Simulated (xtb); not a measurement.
# Geometry relaxation of C2H6SSi (part 1 of 3)

- system: C2H6SSi, SMILES CC([SiH3])=S
- method: GFN1-xTB (xtb 6.7.1)

The geometry comes from this level: GFN2-xTB.

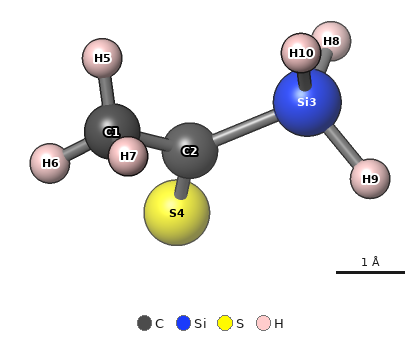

Fig. 1: The starting structure (ball-and-stick view, seen at a tilt; atoms are numbered from 1 in the order of the input).

### Input (coord)
```
$coord
     -0.506919032931      2.375763683880     -1.303325210893  c
     -1.246538940848     -0.020295658578     -0.042556632327  c
      1.265114948653     -2.239457738510      1.266759010382  si
     -4.207116168516     -0.812979076075      0.243245546762  s
      0.726939845621      1.962234916028     -2.901353210922  h
     -2.146880055665      3.429890710718     -1.958852306265  h
      0.576631029668      3.538436579317      0.009240760749  h
      1.067884233026     -4.612953751040     -0.126498266782  h
      0.745988284957     -2.581554858851      3.953798381510  h
      3.724876958772     -1.039084806887      0.859541927786  h
$end
```

### File .CHRG
```
0
```

### File .UHF
```
0
```

Run on 1 thread of Intel Xeon @ 2.70GHz, 189 GiB of memory available, shared host.

Launch command:
```bash
xtb coord --gfn 1 --opt vtight > out.txt
```

### The program's output
```
* xtb version 6.7.1
   ID    Z sym.   atoms
    1    6 c      1, 2
    2   14 si     3
    3   16 s      4
    4    1 h      5-10

           -------------------------------------------------
          |                Calculation Setup                |
           -------------------------------------------------

          program call               : xtb coord --gfn 1 --opt vtight
          coordinate file            : coord
          omp threads                :                     1

           -------------------------------------------------
          |                 G F N 1 - x T B                 |
           -------------------------------------------------

      * Hamiltonian:
        H0-scaling (s, p, d)           1.850000    2.250000    2.000000
        zeta-weighting                 0.000000
      * Dispersion:
        s8                             2.400000
        a1                             0.630000
        a2                             5.000000
        s9                             0.000000
      * Repulsion:
        kExp                           1.500000
        rExp                           1.000000
      * Coulomb:
        alpha                          2.000000
        third order                    atomic
        anisotropic                    false
      * Halogen bond correction:
        rad-scale                      1.300000
        damping                        0.440000

          ...................................................
          :                      SETUP                      :
          :.................................................:
          :  # basis functions                  40          :
          :  # atomic orbitals                  38          :
          :  # shells                           22          :
          :  # electrons                        24          :
          :  # halogen bonds                     0          :
          :  max. iterations                   250          :
          :  Hamiltonian                  GFN1-xTB          :
          :  restarted?                      false          :
          :  GBSA solvation                  false          :
          :  PC potential                    false          :
          :  electronic temp.          300.0000000     K    :
          :  accuracy                    1.0000000          :
          :  -> integral cutoff          0.2500000E+02      :
          :  -> integral neglect         0.1000000E-07      :
          :  -> SCF convergence          0.1000000E-05 Eh   :
          :  -> wf. convergence          0.2000000E-04 e    :
          :  Broyden damping             0.4000000          :
          :  net charge                          0          :
          :  unpaired electrons                  0          :
          ...................................................

 iter      E             dE          RMSdq      gap      omega  full diag
   1    -13.0674944 -0.130675E+02  0.665E+00    1.81       0.0  T
   2    -13.0920490 -0.245546E-01  0.416E+00    1.59       1.0  T
   3    -13.0652338  0.268152E-01  0.184E+00    2.05       1.0  T
   4    -13.0962704 -0.310366E-01  0.424E-01    1.66       1.0  T
   5    -13.0973444 -0.107395E-02  0.119E-01    1.72       1.0  T
   6    -13.0974732 -0.128790E-03  0.908E-03    1.70       3.5  T
   7    -13.0974736 -0.400753E-06  0.332E-03    1.70       9.5  T
   8    -13.0974736 -0.385667E-07  0.100E-03    1.70      31.5  T
   9    -13.0974736 -0.761093E-08  0.272E-04    1.70     116.2  T
  10    -13.0974736 -0.485333E-09  0.538E-05    1.70     587.4  T
  11    -13.0974736 -0.189839E-10  0.263E-05    1.70    1200.8  T

   *** convergence criteria satisfied after 11 iterations ***

         #    Occupation            Energy/Eh            Energy/eV
      -------------------------------------------------------------
         1        2.0000           -0.8522729             -23.1915
       ...           ...                  ...                  ...
         6        2.0000           -0.5424553             -14.7610
         7        2.0000           -0.5129448             -13.9579
         8        2.0000           -0.4821055             -13.1188
         9        2.0000           -0.4765550             -12.9677
        10        2.0000           -0.4609946             -12.5443
        11        2.0000           -0.4490979             -12.2206
        12        2.0000           -0.3856674             -10.4945 (HOMO)
        13                         -0.3231202              -8.7925 (LUMO)
        14                         -0.2056620              -5.5963
        15                         -0.1805792              -4.9138
        16                         -0.1778261              -4.8389
        17                         -0.1390594              -3.7840
       ...                                ...                  ...
        38                          1.3481997              36.6864
      -------------------------------------------------------------
                  HL-Gap            0.0625472 Eh            1.7020 eV
             Fermi-level           -0.3543938 Eh           -9.6435 eV

 SCC (total)                   0 d,  0 h,  0 min,  0.021 sec
 SCC setup                      ...        0 min,  0.000 sec (  0.730%)
 Dispersion                     ...        0 min,  0.000 sec (  0.295%)
 classical contributions        ...        0 min,  0.000 sec (  0.114%)
 integral evaluation            ...        0 min,  0.005 sec ( 25.604%)
 iterations                     ...        0 min,  0.006 sec ( 28.112%)
 molecular gradient             ...        0 min,  0.009 sec ( 43.829%)
 printout                       ...        0 min,  0.000 sec (  1.238%)

         :::::::::::::::::::::::::::::::::::::::::::::::::::::
         ::                     SUMMARY                     ::
         :::::::::::::::::::::::::::::::::::::::::::::::::::::
         :: total energy             -12.969897183509 Eh    ::
         :: gradient norm              0.026407077446 Eh/a0 ::
         :: HOMO-LUMO gap              1.701996738189 eV    ::
         ::.................................................::
         :: SCC energy               -13.097473601787 Eh    ::
         :: -> electrostatic           0.006907629276 Eh    ::
         :: repulsion energy           0.131305706324 Eh    ::
         :: dispersion energy         -0.003729288045 Eh    ::
         :: halogen bond corr.         0.000000000000 Eh    ::
         :: add. restraining           0.000000000000 Eh    ::
         :: total charge               0.000000000000 e     ::
         :::::::::::::::::::::::::::::::::::::::::::::::::::::

      -----------------------------------------------------------
     |                   =====================                   |
     |                        A N C O P T                        |
     |                   =====================                   |
     |               Approximate Normal Coordinate               |
     |                Rational Function Optimizer                |
      -----------------------------------------------------------
      -----------------------------------------------------------
     |                   =====================                   |
     |                        A N C O P T                        |
     |                   =====================                   |
     |               Approximate Normal Coordinate               |
     |                Rational Function Optimizer                |
      -----------------------------------------------------------

          ...................................................
          :                      SETUP                      :
          :.................................................:
          :   optimization level         verytight          :
          :   max. optcycles                   200          :
          :   ANC micro-cycles                  20          :
          :   degrees of freedom                24          :
          :.................................................:
          :   RF solver                   davidson          :
          :   write xtbopt.log                true          :
          :   linear?                        false          :
          :   energy convergence         0.1000000E-06 Eh   :
          :   grad. convergence          0.2000000E-03 Eh/α :
          :   maxmium RF displ.          1.0000000          :
          :   Hlow (freq-cutoff)         0.1000000E-01      :
          :   Hmax (freq-cutoff)         5.0000000          :
          :   S6 in model hess.         20.0000000          :
          ...................................................

generating ANC from exact Hessian ...
Using Lindh-Hessian (1995)
 Shifting diagonal of input Hessian by    7.8719424385923446E-003
 Lowest  eigenvalues of input Hessian
    0.000000    0.000000    0.000000    0.000000    0.000000    0.000000
    0.010000    0.012906    0.015009    0.021317    0.022697    0.028632
    0.033599    0.039466    0.041611    0.057017    0.101797    0.114786
 Highest eigenvalues
    0.619638    0.648038    1.097691    1.115009    1.222132    1.660284

........................................................................
.............................. CYCLE    1 ..............................
........................................................................

 iter      E             dE          RMSdq      gap      omega  full diag
   1    -13.0974736 -0.130975E+02  0.113E-06    1.70       0.0  T
   2    -13.0974736 -0.159872E-13  0.940E-07    1.70   33643.8  T
   3    -13.0974736  0.355271E-14  0.310E-07    1.70  100000.0  T
     SCC iter.                  ...        0 min,  0.002 sec
     gradient                   ...        0 min,  0.009 sec
 * total energy  :   -12.9698972 Eh     change       -0.4124701E-11 Eh
   gradient norm :     0.0264064 Eh/α   predicted     0.0000000E+00 (-100.00%)
   displ. norm   :     0.2989414 α      lambda       -0.3564943E-02
   maximum displ.:     0.2125472 α      in ANC's #3, #5, #10, ...

........................................................................
.............................. CYCLE    2 ..............................
........................................................................

 iter      E             dE          RMSdq      gap      omega  full diag
   1    -13.0990547 -0.130991E+02  0.148E-01    1.69       0.0  T
   2    -13.0991498 -0.951315E-04  0.126E-01    1.72       1.0  T
   3    -13.0993044 -0.154563E-03  0.336E-02    1.70       1.0  T
   4    -13.0993086 -0.419187E-05  0.144E-02    1.70       2.2  T
   5    -13.0993086 -0.586932E-07  0.260E-03    1.70      12.1  T
   6    -13.0993087 -0.152595E-07  0.445E-04    1.70      71.1  T
   7    -13.0993087 -0.328139E-09  0.816E-05    1.70     387.4  T
   8    -13.0993087 -0.179039E-10  0.225E-05    1.70    1402.4  T
     SCC iter.                  ...        0 min,  0.004 sec
     gradient                   ...        0 min,  0.009 sec
 * total energy  :   -12.9727690 Eh     change       -0.2871780E-02 Eh
   gradient norm :     0.0143553 Eh/α   predicted    -0.1941762E-02 ( -32.38%)
   displ. norm   :     0.6289943 α      lambda       -0.5539836E-02
   maximum displ.:     0.4764549 α      in ANC's #3, #10, #6, ...

........................................................................
.............................. CYCLE    3 ..............................
........................................................................

 iter      E             dE          RMSdq      gap      omega  full diag
   1    -13.0987879 -0.130988E+02  0.392E-01    1.68       0.0  T
   2    -13.0989949 -0.206989E-03  0.370E-01    1.76       1.0  T
   3    -13.1003717 -0.137679E-02  0.949E-02    1.70       1.0  T
   4    -13.1003998 -0.281085E-04  0.397E-02    1.71       1.0  T
   5    -13.1004004 -0.610009E-06  0.736E-03    1.71       4.3  T
   6    -13.1004005 -0.930250E-07  0.114E-03    1.71      27.8  T
   7    -13.1004005 -0.188425E-08  0.143E-04    1.71     220.5  T
   8    -13.1004005 -0.115602E-09  0.306E-05    1.71    1031.8  T
     SCC iter.                  ...        0 min,  0.004 sec
     gradient                   ...        0 min,  0.009 sec
 * total energy  :   -12.9770943 Eh     change       -0.4325338E-02 Eh
   gradient norm :     0.0306300 Eh/α   predicted    -0.3865783E-02 ( -10.62%)
   displ. norm   :     0.5857098 α      lambda       -0.4082006E-02
   maximum displ.:     0.4454088 α      in ANC's #3, #9, #10, ...

........................................................................
.............................. CYCLE    4 ..............................
........................................................................

 iter      E             dE          RMSdq      gap      omega  full diag
   1    -13.0971326 -0.130971E+02  0.433E-01    1.67       0.0  T
   2    -13.0972551 -0.122474E-03  0.418E-01    1.72       1.0  T
   3    -13.0989815 -0.172643E-02  0.115E-01    1.66       1.0  T
   4    -13.0990306 -0.490630E-04  0.460E-02    1.67       1.0  T
   5    -13.0990318 -0.126192E-05  0.105E-02    1.67       3.0  T
   6    -13.0990320 -0.193582E-06  0.206E-03    1.67      15.4  T
   7    -13.0990320 -0.334266E-08  0.164E-04    1.67     193.3  T
   8    -13.0990320 -0.160023E-09  0.330E-05    1.67     959.6  T
     SCC iter.                  ...        0 min,  0.004 sec
     gradient                   ...        0 min,  0.009 sec
 * total energy  :   -12.9794413 Eh     change       -0.2347005E-02 Eh
   gradient norm :     0.0467373 Eh/α   predicted    -0.2741199E-02 (  16.80%)
   displ. norm   :     0.1920218 α      lambda       -0.3101416E-02
   maximum displ.:     0.1369607 α      in ANC's #9, #3, #5, ...

........................................................................
.............................. CYCLE    5 ..............................
........................................................................
```

Time and hardware: the xtb run behind this (10 atoms in its input) took 0.33 s on one thread of Intel Xeon at 2.7 GHz. The machine was shared with other jobs.
